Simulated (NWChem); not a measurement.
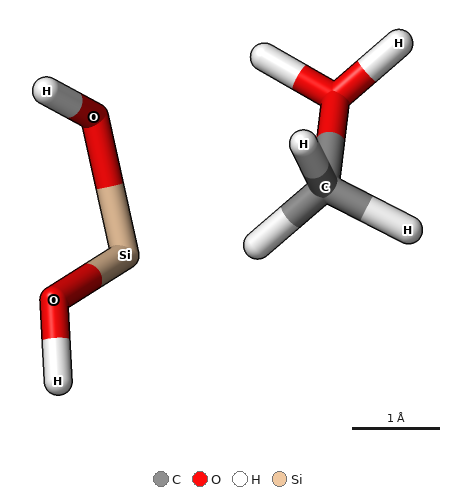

Fig. 1: The input geometry (stick view, seen at a tilt).

Single-point calculation of CH7O3Si (charge +1)

CH7O3Si, charge +1, computed with B3LYP/6-31+G*, RKS, dispersion D2 (NWChem 7.3.0).

The input
```
start ch7o3si
memory total 2200 mb
charge 1

geometry units angstroms noautosym nocenter noautoz
   C    -0.310200   -0.443600   -0.333100
   O     0.309300    0.508700    0.643200
   H    -0.013400   -1.429700    0.011600
   H    -1.380700   -0.292600   -0.230000
   H     0.059900   -0.210100   -1.328200
   H     0.058900    1.440400    0.510200
   H     1.276200    0.426900    0.726300
   O     2.775630   -1.190760    2.949380
   Si    1.586870   -2.293060    3.210080
   O     1.792810   -3.238460    1.857880
   H     3.306780   -1.290010    2.151390
   H     1.194560   -3.984130    1.769520
end

basis spherical bse
   * library 6-31+G*
end

dft
   xc b3lyp
   disp vdw 2
   grid fine
   convergence energy 1e-08
   maxiter 100
   mulliken
   print low
end

task dft energy
```

Machine: 1 thread of Intel Xeon (Sapphire Rapids), 16 GiB of memory available, shared host.

Run as:
```bash
nwchem ch7o3si.nw > ch7o3si.out
```

What the program printed
```
Northwest Computational Chemistry Package (NWChem) 7.3.0
             --------------------------------------------------------

           Job information
           ---------------

    nwchem branch   = 7.3.0
    use scalapack   = T
    input           = ch7o3si.nw
    prefix          = ch7o3si.
    data base       = ./ch7o3si.db
    status          = startup
    nproc           =        1

           Memory information
           ------------------

    heap     =     72089600 doubles =      550.0 Mbytes
    stack    =     72089597 doubles =      550.0 Mbytes
    global   =    144179200 doubles =     1100.0 Mbytes (distinct from heap & stack)
    total    =    288358397 doubles =     2200.0 Mbytes
    verify   = yes
    hardfail = no

           Directory information
           ---------------------

  0 permanent = .
  0 scratch   = .

                                NWChem Input Module
                                -------------------

 Scaling coordinates for geometry "geometry" by  1.889725989
 (inverse scale =  0.529177249)

                             Geometry "geometry" -> ""
                             -------------------------

 Output coordinates in angstroms (scale by  1.889725989 to convert to a.u.)

  No.       Tag          Charge          X              Y              Z
 ---- ---------------- ---------- -------------- -------------- --------------
    1 C                    6.0000    -0.31020000    -0.44360000    -0.33310000
    2 O                    8.0000     0.30930000     0.50870000     0.64320000
    3 H                    1.0000    -0.01340000    -1.42970000     0.01160000
    4 H                    1.0000    -1.38070000    -0.29260000    -0.23000000
    5 H                    1.0000     0.05990000    -0.21010000    -1.32820000
    6 H                    1.0000     0.05890000     1.44040000     0.51020000
    7 H                    1.0000     1.27620000     0.42690000     0.72630000
    8 O                    8.0000     2.77563000    -1.19076000     2.94938000
    9 Si                  14.0000     1.58687000    -2.29306000     3.21008000
   10 O                    8.0000     1.79281000    -3.23846000     1.85788000
   11 H                    1.0000     3.30678000    -1.29001000     2.15139000
   12 H                    1.0000     1.19456000    -3.98413000     1.76952000

      Atomic Mass
      -----------

      C                 12.000000
      O                 15.994910
      H                  1.007825
      Si                27.976930

 Effective nuclear repulsion energy (a.u.)     226.2992593422

            Nuclear Dipole moment (a.u.)
            ----------------------------
        X                 Y               Z
 ---------------- ---------------- ----------------
   120.7140709861  -135.0546345957   170.3720448497

            XYZ format geometry
            -------------------
    12
 geometry
 C                    -0.31020000    -0.44360000    -0.33310000
 O                     0.30930000     0.50870000     0.64320000
 H                    -0.01340000    -1.42970000     0.01160000
 H                    -1.38070000    -0.29260000    -0.23000000
 H                     0.05990000    -0.21010000    -1.32820000
 H                     0.05890000     1.44040000     0.51020000
 H                     1.27620000     0.42690000     0.72630000
 O                     2.77563000    -1.19076000     2.94938000
 Si                    1.58687000    -2.29306000     3.21008000
 O                     1.79281000    -3.23846000     1.85788000
 H                     3.30678000    -1.29001000     2.15139000
 H                     1.19456000    -3.98413000     1.76952000

 ==============================================================================
                                internuclear distances
 ------------------------------------------------------------------------------
       center one      |      center two      | atomic units |  angstroms
 ------------------------------------------------------------------------------
    2 O                |   1 C                |     2.83069  |     1.49794
    3 H                |   1 C                |     2.05216  |     1.08596
    4 H                |   1 C                |     2.05225  |     1.08600
    5 H                |   1 C                |     2.05426  |     1.08707
    6 H                |   2 O                |     1.84038  |     0.97389
    7 H                |   2 O                |     1.84042  |     0.97391
    9 Si               |   8 O                |     3.10294  |     1.64200
   10 O                |   9 Si               |     3.14208  |     1.66272
   11 H                |   8 O                |     1.82117  |     0.96372
   12 H                |  10 O                |     1.81427  |     0.96007
 ------------------------------------------------------------------------------
                         number of included internuclear distances:         10
 ==============================================================================

 ==============================================================================
                                 internuclear angles
 ------------------------------------------------------------------------------
        center 1       |       center 2       |       center 3       |  degrees
 ------------------------------------------------------------------------------
    2 O                |   1 C                |   3 H                |   104.91
    2 O                |   1 C                |   4 H                |   104.92
    2 O                |   1 C                |   5 H                |   108.62
    3 H                |   1 C                |   4 H                |   111.44
    3 H                |   1 C                |   5 H                |   113.11
    4 H                |   1 C                |   5 H                |   113.12
    1 C                |   2 O                |   6 H                |   114.38
    1 C                |   2 O                |   7 H                |   114.38
    6 H                |   2 O                |   7 H                |   110.32
    9 Si               |   8 O                |  11 H                |   117.47
    8 O                |   9 Si               |  10 O                |    99.38
    9 Si               |  10 O                |  12 H                |   116.06
 ------------------------------------------------------------------------------
                            number of included internuclear angles:         12
 ==============================================================================

 Summary of "ao basis" -> "" (spherical)
 ------------------------------------------------------------------------------
       Tag                 Description            Shells   Functions and Types
 ---------------- ------------------------------  ------  ---------------------
 *                          6-31+G*                   on all atoms

                                 NWChem DFT Module
                                 -----------------

                      Basis "ao basis" -> "ao basis" (spherical)
                      -----
  [basis functions not shown]

 Summary of "ao basis" -> "ao basis" (spherical)
 ------------------------------------------------------------------------------
       Tag                 Description            Shells   Functions and Types
 ---------------- ------------------------------  ------  ---------------------
 C                          6-31+G*                  8       18   4s3p1d
 O                          6-31+G*                  8       18   4s3p1d
 H                          6-31+G*                  2        2   2s
 Si                         6-31+G*                 10       22   5s4p1d

  Caching 1-el integrals
   Time after variat. SCF:      0.6

     ---------------------------------------------
      Total Density - Mulliken Population Analysis
     ---------------------------------------------

    Atom       Charge   Shell Charges
 -----------   ------   -------------------------------------------------------
    1 C    6     6.44   2.00  0.74  1.92  0.69  0.96  0.05  0.03  0.04
    2 O    8     8.83   2.00  0.92  3.14  0.88  1.82 -0.02  0.08  0.02
    3 H    1     0.73   0.47  0.25
    4 H    1     0.68   0.46  0.22
    5 H    1     0.68   0.46  0.22
    6 H    1     0.31   0.32 -0.01
    7 H    1     0.34   0.33  0.00
    8 O    8     9.01   2.00  0.98  3.35  0.90  1.86 -0.13  0.03  0.01
    9 Si  14    13.19   2.00  2.00  5.99  1.31  0.88  0.75  0.02  0.05  0.02  0.18
   10 O    8     9.12   2.00  0.98  3.36  0.91  1.87 -0.08  0.07  0.01
   11 H    1     0.36   0.33  0.02
   12 H    1     0.32   0.33 -0.01
   Time prior to 1st pass:      0.6

           Memory utilization after 1st SCF pass:
           Heap Space remaining (MW):       35.73            35728296
          Stack Space remaining (MW):       72.09            72088716

   convergence    iter        energy       DeltaE   RMS-Dens  Diis-err    time
 ---------------- ----- ----------------- --------- --------- ---------  ------
 d= 0,ls=0.0,diis     1   -556.9823479711 -7.83D+02  2.61D-02  2.46D+00     4.0
 d= 0,ls=0.0,diis     2   -556.4893586372  4.93D-01  1.59D-02  7.17D+00     7.0
 d= 0,ls=0.0,diis     3   -557.2204217299 -7.31D-01  2.21D-03  8.03D-02     9.7
 d= 0,ls=0.0,diis     4   -557.2273009776 -6.88D-03  7.92D-04  1.65D-02    12.3
 d= 0,ls=0.0,diis     5   -557.2287790546 -1.48D-03  2.92D-04  1.31D-03    15.1
  Resetting Diis
 d= 0,ls=0.0,diis     6   -557.2288993190 -1.20D-04  5.51D-05  2.60D-05    18.1
 d= 0,ls=0.0,diis     7   -557.2289024488 -3.13D-06  2.38D-05  3.17D-06    20.9
 d= 0,ls=0.0,diis     8   -557.2289016708  7.78D-07  1.48D-05  1.13D-05    23.9
 d= 0,ls=0.0,diis     9   -557.2289027652 -1.09D-06  1.28D-06  3.23D-08    26.8
 d= 0,ls=0.0,diis    10   -557.2289027684 -3.20D-09  3.83D-07  3.77D-09    29.8

         Total DFT energy =     -557.228902768405
      One electron energy =    -1207.883316769443
           Coulomb energy =      478.839041482869
    Exchange-Corr. energy =      -54.478399513152
 Nuclear repulsion energy =      226.299259342234

    Dispersion correction =       -0.005487310913

 Numeric. integr. density =       50.000006778135

     Total iterative time =     29.2s

     ---------------------------------------------
      Total Density - Mulliken Population Analysis
     ---------------------------------------------

    Atom       Charge   Shell Charges
 -----------   ------   -------------------------------------------------------
    1 C    6     6.38   2.00  0.69  2.05  0.70  0.82  0.06  0.02  0.05
    2 O    8     8.68   2.00  0.89  3.00  0.95  1.73 -0.03  0.10  0.03
    3 H    1     0.71   0.52  0.19
    4 H    1     0.72   0.52  0.20
    5 H    1     0.72   0.52  0.20
    6 H    1     0.41   0.44 -0.03
    7 H    1     0.41   0.43 -0.02
    8 O    8     8.62   2.00  0.91  2.94  0.96  1.79 -0.16  0.16  0.02
    9 Si  14    13.63   2.00  2.00  5.96  1.14  1.22  0.99 -0.03  0.12  0.01  0.22
   10 O    8     8.72   2.00  0.90  2.94  0.97  1.80 -0.11  0.21  0.02
   11 H    1     0.52   0.47  0.05
   12 H    1     0.49   0.47  0.02

     -------------------------------------------
      Total Density - Lowdin Population Analysis
     -------------------------------------------

    Atom       Charge   Shell Charges
 -----------   ------   -------------------------------------------------------
    1 C    6     6.22   1.99  0.56  1.85  0.40  1.14  0.07  0.12  0.09
    2 O    8     8.42   1.99  0.82  2.83  0.59  1.71  0.11  0.30  0.05
    3 H    1     0.76   0.48  0.28
    4 H    1     0.76   0.48  0.28
    5 H    1     0.77   0.48  0.29
    6 H    1     0.55   0.40  0.15
    7 H    1     0.54   0.40  0.15
    8 O    8     8.79   1.99  0.86  2.77  0.65  1.86  0.16  0.45  0.03
    9 Si  14    13.18   2.00  1.98  5.87  0.72  1.21  0.41  0.39  0.19  0.07  0.33
   10 O    8     8.82   1.99  0.86  2.78  0.65  1.88  0.16  0.47  0.03
   11 H    1     0.60   0.42  0.18
   12 H    1     0.59   0.42  0.17

 Task  times  cpu:       29.8s     wall:       29.8s
 Total times  cpu:       29.8s     wall:       29.8s
```

Results in brief

- outcome: converged
- total energy: −557.228903 hartree
- dispersion energy: −0.005487 hartree
- wall time: 31 s
- peak memory: 0.12 GiB
